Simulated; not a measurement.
Molecular dynamics, with input and output: TaCl4F (part 1 of 5)

TaCl4F, computed with RHF/def2-SVP.

It belongs to a series of runs on one base structure; here: dynamics from the start. Figures and captions count atoms from 1; the log counts them from 0 in places.

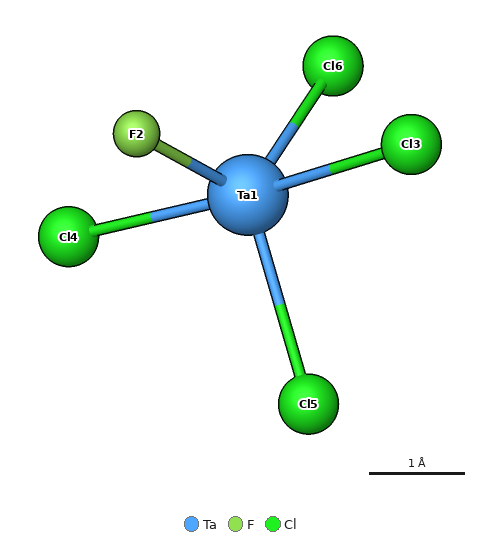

Figure 1. The structure as given in the input (ball-and-stick view, seen at a tilt; atoms are numbered from 1 in the order of the input). Sticks mark near contacts.

Input
```yaml
crystal:
  periodic: [false, false, false]
  atoms:
    - { symbol: Ta, position_ang: [-0.037323, 0.0, 0.0] }
    - { symbol: F, position_ang: [1.812521, 0.0, 0.0] }
    - { symbol: Cl, position_ang: [0.092999, 0.0, 2.339397] }
    - { symbol: Cl, position_ang: [0.092999, 0.0, -2.339397] }
    - { symbol: Cl, position_ang: [-1.250598, 1.947074, 0.0] }
    - { symbol: Cl, position_ang: [-1.250598, -1.947074, 0.0] }
basis:
  gaussian: { orbitals: def2-SVP }
hamiltonian:
  xc: hf
md:
  timestep: 2.0
  n_steps: 158
  ensemble: nvt_nose_hoover
  temperature: 700.0
  initial_velocities: maxwell_boltzmann
  seed: 880448
  nose_hoover: { tau: 50.0, chain_length: 5 }
```

Run on 2 threads of Intel Xeon @ 2.50GHz (Skylake/Cascade Lake), 32 GiB of memory available, shared host.

Launch command:
```bash
dft run input.yaml --threads 2 --pin off --max-ram 3072MiB --backend cpu --events-out ev --progress --plain --runs-dir out
```

Log
```
Engine: dft, x86_64-unknown-linux-gnu
Functional definition: HF
  exchange = exact_x
  correlation = 0
1175 factors; integrals over basis functions are off by at most 2.5e-4 eV
mean field evaluation 1: about -54238.1436 eV, gradient 5.0e1 eV
mean field evaluation 2: about -54238.3284 eV, gradient 5.1e1 eV
mean field evaluation 4: about -54244.6387 eV, gradient 2.6e0 eV
mean field evaluation 8: about -54244.6897 eV, gradient 4.1e-1 eV
mean field -54244.69104552 eV, -1993.4556275507 hartree, gradient 2.2e-5 eV, S^2 0.000000; 0 other end points of the search recorded, 0 dependent functions left out
the calculation of the forces begins
reference -54244.69104552 eV, -1993.4556275507 hartree; 45, 45 occupied and 73, 73 virtual orbitals, 1175 factors
md step     0: t =     0.00 fs  T =   700.0 K  F+E_penalty+E_count = -54244.69104552 eV  E_kin = 0.361928 eV  conserved = -54244.32911752 eV  (39 SCF iters)
these checks for a lower state are left out or cut short: starts, cluster_reference, orbital_swaps, neighbouring_geometries, increment
1175 factors; integrals over basis functions are off by at most 2.6e-4 eV
mean field evaluation 16: about -54244.3529 eV, gradient 2.2e1 eV
mean field -54244.67961623 eV, -1993.4552075319 hartree, gradient 1.4e-5 eV, S^2 0.000000; 0 other end points of the search recorded, 0 dependent functions left out
the calculation of the forces begins
reference -54244.67961623 eV, -1993.4552075319 hartree; 45, 45 occupied and 73, 73 virtual orbitals, 1175 factors
md step     1: t =     2.00 fs  T =   678.0 K  F+E_penalty+E_count = -54244.67961623 eV  E_kin = 0.350554 eV  conserved = -54244.32906626 eV  (39 SCF iters)
[... from here on the SCF iterations and repeated set-up lines of each step are left out, up to the last step ...]
md step     2: t =     4.00 fs  T =   617.6 K  F+E_penalty+E_count = -54244.64783151 eV  E_kin = 0.319330 eV  conserved = -54244.32855033 eV  (40 SCF iters)
md step     3: t =     6.00 fs  T =   535.5 K  F+E_penalty+E_count = -54244.60433627 eV  E_kin = 0.276865 eV  conserved = -54244.32767387 eV  (40 SCF iters)
md step     4: t =     8.00 fs  T =   457.9 K  F+E_penalty+E_count = -54244.56300469 eV  E_kin = 0.236745 eV  conserved = -54244.32678590 eV  (40 SCF iters)
md step     5: t =    10.00 fs  T =   410.6 K  F+E_penalty+E_count = -54244.53756311 eV  E_kin = 0.212290 eV  conserved = -54244.32632998 eV  (41 SCF iters)
md step     6: t =    12.00 fs  T =   406.7 K  F+E_penalty+E_count = -54244.53500626 eV  E_kin = 0.210295 eV  conserved = -54244.32654993 eV  (41 SCF iters)
md step     7: t =    14.00 fs  T =   440.3 K  F+E_penalty+E_count = -54244.55201632 eV  E_kin = 0.227664 eV  conserved = -54244.32730335 eV  (40 SCF iters)
md step     8: t =    16.00 fs  T =   489.9 K  F+E_penalty+E_count = -54244.57698757 eV  E_kin = 0.253284 eV  conserved = -54244.32817545 eV  (40 SCF iters)
md step     9: t =    18.00 fs  T =   529.4 K  F+E_penalty+E_count = -54244.59610256 eV  E_kin = 0.273746 eV  conserved = -54244.32877146 eV  (40 SCF iters)
md step    10: t =    20.00 fs  T =   539.8 K  F+E_penalty+E_count = -54244.59932254 eV  E_kin = 0.279105 eV  conserved = -54244.32892041 eV  (40 SCF iters)
md step    11: t =    22.00 fs  T =   514.0 K  F+E_penalty+E_count = -54244.58324747 eV  E_kin = 0.265771 eV  conserved = -54244.32867622 eV  (40 SCF iters)
md step    12: t =    24.00 fs  T =   456.8 K  F+E_penalty+E_count = -54244.55061881 eV  E_kin = 0.236175 eV  conserved = -54244.32820270 eV  (40 SCF iters)
md step    13: t =    26.00 fs  T =   380.2 K  F+E_penalty+E_count = -54244.50801283 eV  E_kin = 0.196596 eV  conserved = -54244.32766630 eV  (40 SCF iters)
md step    14: t =    28.00 fs  T =   299.2 K  F+E_penalty+E_count = -54244.46332344 eV  E_kin = 0.154709 eV  conserved = -54244.32718540 eV  (40 SCF iters)
md step    15: t =    30.00 fs  T =   227.7 K  F+E_penalty+E_count = -54244.42387062 eV  E_kin = 0.117706 eV  conserved = -54244.32682595 eV  (41 SCF iters)
md step    16: t =    32.00 fs  T =   176.4 K  F+E_penalty+E_count = -54244.39527408 eV  E_kin = 0.091187 eV  conserved = -54244.32661739 eV  (41 SCF iters)
md step    17: t =    34.00 fs  T =   152.1 K  F+E_penalty+E_count = -54244.38089532 eV  E_kin = 0.078620 eV  conserved = -54244.32657031 eV  (41 SCF iters)
md step    18: t =    36.00 fs  T =   156.9 K  F+E_penalty+E_count = -54244.38159565 eV  E_kin = 0.081113 eV  conserved = -54244.32668786 eV  (41 SCF iters)
md step    19: t =    38.00 fs  T =   188.2 K  F+E_penalty+E_count = -54244.39563582 eV  E_kin = 0.097294 eV  conserved = -54244.32696606 eV  (40 SCF iters)
md step    20: t =    40.00 fs  T =   238.4 K  F+E_penalty+E_count = -54244.41868294 eV  E_kin = 0.123249 eV  conserved = -54244.32739138 eV  (41 SCF iters)
md step    21: t =    42.00 fs  T =   295.2 K  F+E_penalty+E_count = -54244.44401487 eV  E_kin = 0.152626 eV  conserved = -54244.32792163 eV  (41 SCF iters)
md step    22: t =    44.00 fs  T =   342.7 K  F+E_penalty+E_count = -54244.46319027 eV  E_kin = 0.177179 eV  conserved = -54244.32846298 eV  (41 SCF iters)
md step    23: t =    46.00 fs  T =   363.9 K  F+E_penalty+E_count = -54244.46754606 eV  E_kin = 0.188169 eV  conserved = -54244.32885141 eV  (40 SCF iters)
md step    24: t =    48.00 fs  T =   346.0 K  F+E_penalty+E_count = -54244.45079397 eV  E_kin = 0.178906 eV  conserved = -54244.32886697 eV  (39 SCF iters)
md step    25: t =    50.00 fs  T =   286.6 K  F+E_penalty+E_count = -54244.41244303 eV  E_kin = 0.148190 eV  conserved = -54244.32832394 eV  (39 SCF iters)
md step    26: t =    52.00 fs  T =   199.7 K  F+E_penalty+E_count = -54244.36063697 eV  E_kin = 0.103249 eV  conserved = -54244.32724158 eV  (40 SCF iters)
md step    27: t =    54.00 fs  T =   115.5 K  F+E_penalty+E_count = -54244.31185394 eV  E_kin = 0.059700 eV  conserved = -54244.32598938 eV  (41 SCF iters)
md step    28: t =    56.00 fs  T =    70.7 K  F+E_penalty+E_count = -54244.28539073 eV  E_kin = 0.036529 eV  conserved = -54244.32519538 eV  (40 SCF iters)
md step    29: t =    58.00 fs  T =    91.4 K  F+E_penalty+E_count = -54244.29397916 eV  E_kin = 0.047269 eV  conserved = -54244.32534199 eV  (42 SCF iters)
md step    30: t =    60.00 fs  T =   178.9 K  F+E_penalty+E_count = -54244.33625727 eV  E_kin = 0.092524 eV  conserved = -54244.32635967 eV  (40 SCF iters)
md step    31: t =    62.00 fs  T =   308.1 K  F+E_penalty+E_count = -54244.39696743 eV  E_kin = 0.159310 eV  conserved = -54244.32765923 eV  (40 SCF iters)
md step    32: t =    64.00 fs  T =   440.5 K  F+E_penalty+E_count = -54244.45493315 eV  E_kin = 0.227750 eV  conserved = -54244.32858395 eV  (40 SCF iters)
md step    33: t =    66.00 fs  T =   542.0 K  F+E_penalty+E_count = -54244.49288282 eV  E_kin = 0.280211 eV  conserved = -54244.32881561 eV  (40 SCF iters)
md step    34: t =    68.00 fs  T =   594.5 K  F+E_penalty+E_count = -54244.50314632 eV  E_kin = 0.307366 eV  conserved = -54244.32842610 eV  (40 SCF iters)
md step    35: t =    70.00 fs  T =   598.0 K  F+E_penalty+E_count = -54244.48775123 eV  E_kin = 0.309210 eV  conserved = -54244.32768504 eV  (40 SCF iters)
md step    36: t =    72.00 fs  T =   565.9 K  F+E_penalty+E_count = -54244.45512932 eV  E_kin = 0.292575 eV  conserved = -54244.32686166 eV  (39 SCF iters)
md step    37: t =    74.00 fs  T =   517.5 K  F+E_penalty+E_count = -54244.41622320 eV  E_kin = 0.267582 eV  conserved = -54244.32613451 eV  (40 SCF iters)
md step    38: t =    76.00 fs  T =   473.2 K  F+E_penalty+E_count = -54244.38154797 eV  E_kin = 0.244652 eV  conserved = -54244.32558905 eV  (40 SCF iters)
md step    39: t =    78.00 fs  T =   449.9 K  F+E_penalty+E_count = -54244.35950455 eV  E_kin = 0.232597 eV  conserved = -54244.32525108 eV  (40 SCF iters)
md step    40: t =    80.00 fs  T =   459.5 K  F+E_penalty+E_count = -54244.35561393 eV  E_kin = 0.237588 eV  conserved = -54244.32512006 eV  (41 SCF iters)
md step    41: t =    82.00 fs  T =   508.0 K  F+E_penalty+E_count = -54244.37223325 eV  E_kin = 0.262651 eV  conserved = -54244.32519248 eV  (41 SCF iters)
md step    42: t =    84.00 fs  T =   594.5 K  F+E_penalty+E_count = -54244.40842333 eV  E_kin = 0.307357 eV  conserved = -54244.32546956 eV  (40 SCF iters)
md step    43: t =    86.00 fs  T =   710.9 K  F+E_penalty+E_count = -54244.45982738 eV  E_kin = 0.367583 eV  conserved = -54244.32595687 eV  (41 SCF iters)
md step    44: t =    88.00 fs  T =   842.1 K  F+E_penalty+E_count = -54244.51860184 eV  E_kin = 0.435382 eV  conserved = -54244.32664816 eV  (41 SCF iters)
md step    45: t =    90.00 fs  T =   965.7 K  F+E_penalty+E_count = -54244.57366735 eV  E_kin = 0.499287 eV  conserved = -54244.32748883 eV  (41 SCF iters)
md step    46: t =    92.00 fs  T =  1055.2 K  F+E_penalty+E_count = -54244.61181073 eV  E_kin = 0.545574 eV  conserved = -54244.32833018 eV  (39 SCF iters)
md step    47: t =    94.00 fs  T =  1085.3 K  F+E_penalty+E_count = -54244.62031527 eV  E_kin = 0.561161 eV  conserved = -54244.32889031 eV  (41 SCF iters)
md step    48: t =    96.00 fs  T =  1041.3 K  F+E_penalty+E_count = -54244.59153674 eV  E_kin = 0.538398 eV  conserved = -54244.32879340 eV  (39 SCF iters)
md step    49: t =    98.00 fs  T =   929.7 K  F+E_penalty+E_count = -54244.52856149 eV  E_kin = 0.480673 eV  conserved = -54244.32776826 eV  (39 SCF iters)
md step    50: t =   100.00 fs  T =   784.4 K  F+E_penalty+E_count = -54244.44874487 eV  E_kin = 0.405546 eV  conserved = -54244.32599116 eV  (40 SCF iters)
md step    51: t =   102.00 fs  T =   659.4 K  F+E_penalty+E_count = -54244.38028382 eV  E_kin = 0.340924 eV  conserved = -54244.32426376 eV  (40 SCF iters)
md step    52: t =   104.00 fs  T =   605.1 K  F+E_penalty+E_count = -54244.34983508 eV  E_kin = 0.312878 eV  conserved = -54244.32361956 eV  (40 SCF iters)
md step    53: t =   106.00 fs  T =   640.6 K  F+E_penalty+E_count = -54244.36730832 eV  E_kin = 0.331222 eV  conserved = -54244.32449060 eV  (40 SCF iters)
md step    54: t =   108.00 fs  T =   741.8 K  F+E_penalty+E_count = -54244.41955014 eV  E_kin = 0.383554 eV  conserved = -54244.32630383 eV  (40 SCF iters)
md step    55: t =   110.00 fs  T =   856.4 K  F+E_penalty+E_count = -54244.47848454 eV  E_kin = 0.442797 eV  conserved = -54244.32800210 eV  (41 SCF iters)
md step    56: t =   112.00 fs  T =   932.1 K  F+E_penalty+E_count = -54244.51662844 eV  E_kin = 0.481917 eV  conserved = -54244.32886237 eV  (40 SCF iters)
md step    57: t =   114.00 fs  T =   938.3 K  F+E_penalty+E_count = -54244.51843722 eV  E_kin = 0.485161 eV  conserved = -54244.32879364 eV  (41 SCF iters)
md step    58: t =   116.00 fs  T =   871.9 K  F+E_penalty+E_count = -54244.48257607 eV  E_kin = 0.450791 eV  conserved = -54244.32810507 eV  (41 SCF iters)
md step    59: t =   118.00 fs  T =   749.3 K  F+E_penalty+E_count = -54244.41786679 eV  E_kin = 0.387401 eV  conserved = -54244.32717232 eV  (41 SCF iters)
md step    60: t =   120.00 fs  T =   596.4 K  F+E_penalty+E_count = -54244.33769597 eV  E_kin = 0.308378 eV  conserved = -54244.32626278 eV  (40 SCF iters)
md step    61: t =   122.00 fs  T =   439.9 K  F+E_penalty+E_count = -54244.25573338 eV  E_kin = 0.227465 eV  conserved = -54244.32551210 eV  (40 SCF iters)
md step    62: t =   124.00 fs  T =   302.2 K  F+E_penalty+E_count = -54244.18356638 eV  E_kin = 0.156269 eV  conserved = -54244.32496748 eV  (41 SCF iters)
md step    63: t =   126.00 fs  T =   199.8 K  F+E_penalty+E_count = -54244.12974816 eV  E_kin = 0.103295 eV  conserved = -54244.32463476 eV  (42 SCF iters)
md step    64: t =   128.00 fs  T =   142.7 K  F+E_penalty+E_count = -54244.09957569 eV  E_kin = 0.073792 eV  conserved = -54244.32450923 eV  (42 SCF iters)
md step    65: t =   130.00 fs  T =   135.1 K  F+E_penalty+E_count = -54244.09509413 eV  E_kin = 0.069850 eV  conserved = -54244.32459220 eV  (42 SCF iters)
md step    66: t =   132.00 fs  T =   174.8 K  F+E_penalty+E_count = -54244.11505177 eV  E_kin = 0.090404 eV  conserved = -54244.32489536 eV  (41 SCF iters)
md step    67: t =   134.00 fs  T =   253.4 K  F+E_penalty+E_count = -54244.15472571 eV  E_kin = 0.131036 eV  conserved = -54244.32543411 eV  (41 SCF iters)
md step    68: t =   136.00 fs  T =   355.3 K  F+E_penalty+E_count = -54244.20572543 eV  E_kin = 0.183693 eV  conserved = -54244.32620751 eV  (41 SCF iters)
md step    69: t =   138.00 fs  T =   457.8 K  F+E_penalty+E_count = -54244.25611049 eV  E_kin = 0.236682 eV  conserved = -54244.32715795 eV  (41 SCF iters)
md step    70: t =   140.00 fs  T =   533.2 K  F+E_penalty+E_count = -54244.29146181 eV  E_kin = 0.275676 eV  conserved = -54244.32811200 eV  (40 SCF iters)
md step    71: t =   142.00 fs  T =   554.4 K  F+E_penalty+E_count = -54244.29779054 eV  E_kin = 0.286636 eV  conserved = -54244.32872924 eV  (39 SCF iters)
md step    72: t =   144.00 fs  T =   505.3 K  F+E_penalty+E_count = -54244.26691717 eV  E_kin = 0.261239 eV  conserved = -54244.32854501 eV  (40 SCF iters)
md step    73: t =   146.00 fs  T =   394.0 K  F+E_penalty+E_count = -54244.20340364 eV  E_kin = 0.203734 eV  conserved = -54244.32722823 eV  (39 SCF iters)
md step    74: t =   148.00 fs  T =   261.4 K  F+E_penalty+E_count = -54244.12898296 eV  E_kin = 0.135154 eV  conserved = -54244.32503343 eV  (39 SCF iters)
md step    75: t =   150.00 fs  T =   171.8 K  F+E_penalty+E_count = -54244.07804287 eV  E_kin = 0.088838 eV  conserved = -54244.32303391 eV  (41 SCF iters)
md step    76: t =   152.00 fs  T =   184.0 K  F+E_penalty+E_count = -54244.08145316 eV  E_kin = 0.095118 eV  conserved = -54244.32254128 eV  (41 SCF iters)
md step    77: t =   154.00 fs  T =   315.6 K  F+E_penalty+E_count = -54244.14732011 eV  E_kin = 0.163202 eV  conserved = -54244.32396059 eV  (40 SCF iters)
md step    78: t =   156.00 fs  T =   531.0 K  F+E_penalty+E_count = -54244.25456225 eV  E_kin = 0.274552 eV  conserved = -54244.32635842 eV  (39 SCF iters)
md step    79: t =   158.00 fs  T =   761.5 K  F+E_penalty+E_count = -54244.36556202 eV  E_kin = 0.393717 eV  conserved = -54244.32832720 eV  (41 SCF iters)
md step    80: t =   160.00 fs  T =   942.4 K  F+E_penalty+E_count = -54244.44666323 eV  E_kin = 0.487251 eV  conserved = -54244.32907401 eV  (40 SCF iters)
md step    81: t =   162.00 fs  T =  1038.4 K  F+E_penalty+E_count = -54244.48118594 eV  E_kin = 0.536884 eV  conserved = -54244.32866323 eV  (40 SCF iters)
md step    82: t =   164.00 fs  T =  1047.5 K  F+E_penalty+E_count = -54244.47023900 eV  E_kin = 0.541590 eV  conserved = -54244.32759330 eV  (41 SCF iters)
md step    83: t =   166.00 fs  T =   990.8 K  F+E_penalty+E_count = -54244.42636324 eV  E_kin = 0.512295 eV  conserved = -54244.32635223 eV  (40 SCF iters)
md step    84: t =   168.00 fs  T =   899.4 K  F+E_penalty+E_count = -54244.36635103 eV  E_kin = 0.465033 eV  conserved = -54244.32523986 eV  (40 SCF iters)
md step    85: t =   170.00 fs  T =   804.3 K  F+E_penalty+E_count = -54244.30632659 eV  E_kin = 0.415871 eV  conserved = -54244.32438229 eV  (40 SCF iters)
md step    86: t =   172.00 fs  T =   731.5 K  F+E_penalty+E_count = -54244.25932185 eV  E_kin = 0.378194 eV  conserved = -54244.32380363 eV  (40 SCF iters)
md step    87: t =   174.00 fs  T =   699.5 K  F+E_penalty+E_count = -54244.23448103 eV  E_kin = 0.361691 eV  conserved = -54244.32348844 eV  (42 SCF iters)
md step    88: t =   176.00 fs  T =   719.8 K  F+E_penalty+E_count = -54244.23700218 eV  E_kin = 0.372165 eV  conserved = -54244.32341799 eV  (42 SCF iters)
md step    89: t =   178.00 fs  T =   795.9 K  F+E_penalty+E_count = -54244.26823323 eV  E_kin = 0.411530 eV  conserved = -54244.32358660 eV  (42 SCF iters)
md step    90: t =   180.00 fs  T =   923.8 K  F+E_penalty+E_count = -54244.32563046 eV  E_kin = 0.477640 eV  conserved = -54244.32400969 eV  (41 SCF iters)
md step    91: t =   182.00 fs  T =  1090.6 K  F+E_penalty+E_count = -54244.40248607 eV  E_kin = 0.563864 eV  conserved = -54244.32471448 eV  (41 SCF iters)
md step    92: t =   184.00 fs  T =  1273.7 K  F+E_penalty+E_count = -54244.48755257 eV  E_kin = 0.658568 eV  conserved = -54244.32571954 eV  (40 SCF iters)
md step    93: t =   186.00 fs  T =  1440.9 K  F+E_penalty+E_count = -54244.56496275 eV  E_kin = 0.745027 eV  conserved = -54244.32698397 eV  (41 SCF iters)
md step    94: t =   188.00 fs  T =  1552.6 K  F+E_penalty+E_count = -54244.61529378 eV  E_kin = 0.802756 eV  conserved = -54244.32831681 eV  (40 SCF iters)
md step    95: t =   190.00 fs  T =  1569.7 K  F+E_penalty+E_count = -54244.61911445 eV  E_kin = 0.811607 eV  conserved = -54244.32927803 eV  (40 SCF iters)
md step    96: t =   192.00 fs  T =  1469.1 K  F+E_penalty+E_count = -54244.56423543 eV  E_kin = 0.759584 eV  conserved = -54244.32919547 eV  (40 SCF iters)
md step    97: t =   194.00 fs  T =  1262.7 K  F+E_penalty+E_count = -54244.45578120 eV  E_kin = 0.652876 eV  conserved = -54244.32751545 eV  (39 SCF iters)
md step    98: t =   196.00 fs  T =  1009.3 K  F+E_penalty+E_count = -54244.32323112 eV  E_kin = 0.521873 eV  conserved = -54244.32452744 eV  (39 SCF iters)
md step    99: t =   198.00 fs  T =   800.3 K  F+E_penalty+E_count = -54244.21421804 eV  E_kin = 0.413768 eV  conserved = -54244.32178191 eV  (39 SCF iters)
md step   100: t =   200.00 fs  T =   713.9 K  F+E_penalty+E_count = -54244.17071247 eV  E_kin = 0.369115 eV  conserved = -54244.32117073 eV  (41 SCF iters)
md step   101: t =   202.00 fs  T =   766.8 K  F+E_penalty+E_count = -54244.20182011 eV  E_kin = 0.396479 eV  conserved = -54244.32312870 eV  (40 SCF iters)
md step   102: t =   204.00 fs  T =   903.7 K  F+E_penalty+E_count = -54244.27782560 eV  E_kin = 0.467255 eV  conserved = -54244.32617242 eV  (40 SCF iters)
md step   103: t =   206.00 fs  T =  1035.9 K  F+E_penalty+E_count = -54244.35145622 eV  E_kin = 0.535604 eV  conserved = -54244.32842158 eV  (38 SCF iters)
md step   104: t =   208.00 fs  T =  1092.8 K  F+E_penalty+E_count = -54244.38572212 eV  E_kin = 0.565043 eV  conserved = -54244.32906738 eV  (38 SCF iters)
md step   105: t =   210.00 fs  T =  1048.4 K  F+E_penalty+E_count = -54244.36729584 eV  E_kin = 0.542059 eV  conserved = -54244.32841160 eV  (38 SCF iters)
md step   106: t =   212.00 fs  T =   916.4 K  F+E_penalty+E_count = -54244.30340176 eV  E_kin = 0.473802 eV  conserved = -54244.32714382 eV  (40 SCF iters)
md step   107: t =   214.00 fs  T =   731.9 K  F+E_penalty+E_count = -54244.21190246 eV  E_kin = 0.378424 eV  conserved = -54244.32581308 eV  (40 SCF iters)
```

Run time: the run behind this (6 atoms in its input) took 12 min of wall time on 2 threads of Intel Xeon Platinum 8259CL (Skylake/Cascade Lake). The machine was shared, so the time is rough. The program was a development build.
